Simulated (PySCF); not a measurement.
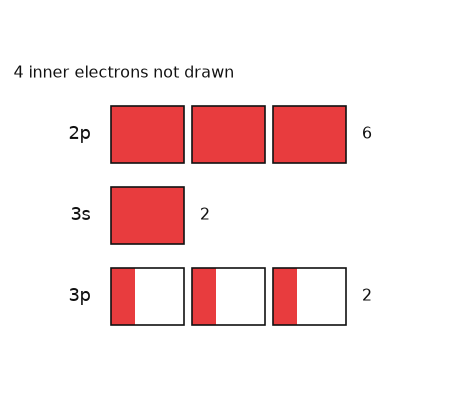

Figure 1. The outer shells of the nominal configuration: a box for each of the 2l + 1 orbitals, shaded by the share of the shell that is filled, with the electron count at the right.

## Al⁻: atomic calculation

- system: Al⁻, configuration 1s2 2s2 2p6 3s2 3p2, multiplicity 3.
- method: unrestricted PBE0, aug-cc-pV(Q+d)Z plus 1 even-tempered diffuse shell per l, non-relativistic, point nucleus (PySCF)

### Summary

```
      quantity                                        value
       outcome  converged; a filled orbital lies above zero
  total energy                          −242.274803 hartree
kinetic energy                           241.620393 hartree
          ⟨S²⟩                                        2.005
          ⟨L²⟩                                         2.02
SCF iterations                                            8
      hardware                    1 CPU thread, shared host
      CPU time                      2.6 s (integrals apart)
```

### Notes

The highest filled orbital (3p, 0.664 eV) lies above zero. That is common for anions, where the functional's self-interaction leaves the outer electrons unbound; only the finite basis holds them, so such levels depend on it.

### Input
```python
from pyscf import gto, scf, dft, mp, cc
import basis_set_exchange as bse
mol = gto.M(atom="Al 0 0 0", charge=-1, spin=2, symmetry="D2h",
            basis=gto.basis.parse(bse.get_basis("aug-cc-pV(Q+d)Z", elements=["Al"], fmt="nwchem", header=False, augment_diffuse=1)))
mf = dft.UKS(mol, xc="PBE0")
mf.irrep_nelec = {'Ag': (3, 3), 'B1u': (2, 1), 'B2u': (2, 1), 'B3u': (1, 1)}
mf.kernel()
```

The script is an equivalent of what the driver set up; the driver started from orbitals of its own, so the log can be shorter than this script's would be, and it computed the properties (radii, ⟨L²⟩, response) afterwards. It held the occupations shell by shell, which the script's counts by irreducible representation don't always enforce.

Launched within a batch (the task file carries these settings):
```bash
OMP_NUM_THREADS=1 python <driver script> TASK.json OUT
```

### Output (extracts)
```
damping factor = 0
level_shift factor = 0
DIIS = <class 'pyscf.scf.diis.CDIIS'>
diis_start_cycle = 1
diis_space = 10
diis_damp = 0
SCF conv_tol = 1e-09
SCF conv_tol_grad = None
number electrons alpha = 8  beta = 6
XC functionals = PBE0
    C. Adamo and V. Barone.,  J. Chem. Phys. 110, 6158 (1999)
    M. Ernzerhof and G. E. Scuseria.,  J. Chem. Phys. 110, 5029 (1999)
cycle= 1 E= -242.274406601706  delta_E= -0.00468  |g|= 0.0141  |ddm|= 8.36
cycle= 2 E= -242.274659094705  delta_E= -0.000252  |g|= 0.00721  |ddm|= 0.39
cycle= 3 E= -242.274762527139  delta_E= -0.000103  |g|= 0.00406  |ddm|= 0.0505
cycle= 4 E= -242.274798857883  delta_E= -3.63e-05  |g|= 0.000893  |ddm|= 0.0232
cycle= 5 E= -242.274803278088  delta_E= -4.42e-06  |g|= 0.000101  |ddm|= 0.0134
cycle= 6 E= -242.274803395474  delta_E= -1.17e-07  |g|= 3.14e-05  |ddm|= 0.00259
cycle= 7 E= -242.274803402557  delta_E= -7.08e-09  |g|= 1.25e-05  |ddm|= 0.000648
cycle= 8 E= -242.274803403172  delta_E= -6.14e-10  |g|= 1.98e-06  |ddm|= 0.000123
converged SCF energy = -242.274803403172  <S^2> = 2.0054656  2S+1 = 3.0036415
```

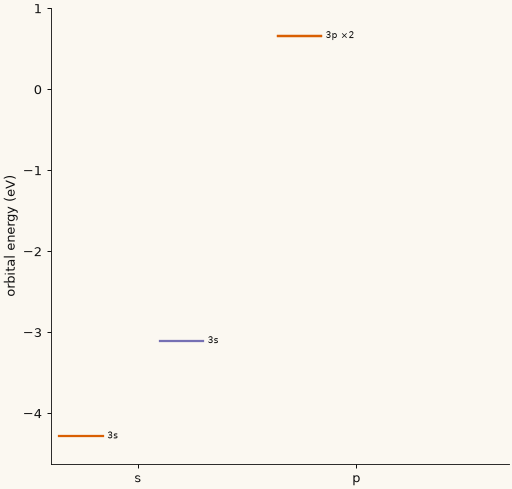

Figure 2. Orbital energies of the mean field, from the top down to −4.28 eV, by angular momentum, α spin at the left of each column and β at the right; ×n counts the orbitals under one label. The highest filled orbital is 3p α at 0.664 eV, the lowest empty one p α at 1.32 eV. A filled level above zero isn't a property of the atom (see the remarks).
